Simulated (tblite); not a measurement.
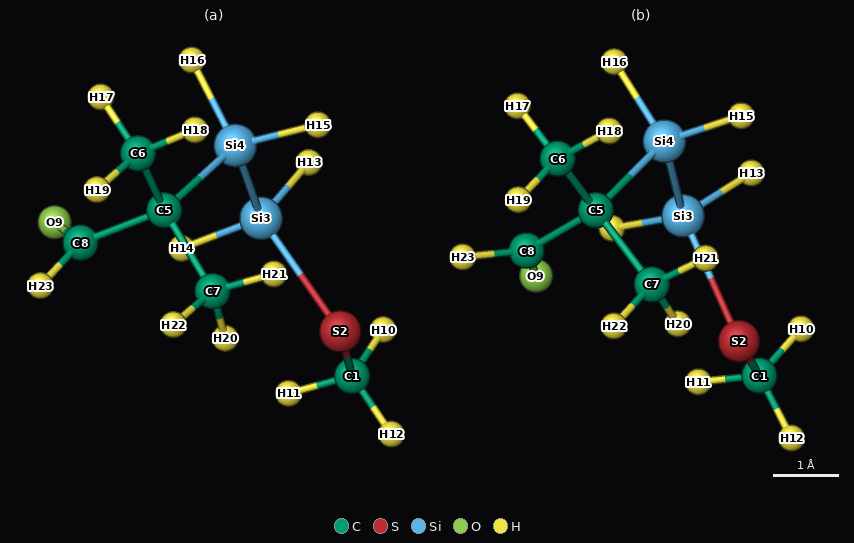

The structure of C₅H₁₄OSSi₂ before (left) and after (right) a relaxation, at one scale.

A ball-and-stick model, seen from a free direction.

These are results of tblite 0.8.0, GFN2-xTB geometry optimisation, gas phase, not measurements. 

Question: What changed between the two?

Answer: The atom that moves furthest after the best rigid fit is O9 (1.19 Å). By element the largest moves are O 1.19 Å, H 0.54 Å, S 0.47 Å, C 0.36 Å, Si 0.10 Å. Near-neighbour distances that change, for instance: C5–C8 1.525 → 1.486 Å, Si4–H16 1.507 → 1.471 Å, C5–C6 1.553 → 1.524 Å, Si3–H14 1.481 → 1.459 Å. Among the angles between lasting bonds that change: Si3–Si4–H15 110.6° → 118.9°, Si4–Si3–H14 113.9° → 121.5°, Si4–C5–C8 113.2° → 106.2°. Among other motions, groups turn about C5–C8 by about 45°. The energy falls by 4.95 kcal/mol in 230 geometry steps. Cost: 9.7 s on 1 thread of Intel(R) Xeon(R) Processor @ 2.50GHz, with other jobs on the host.
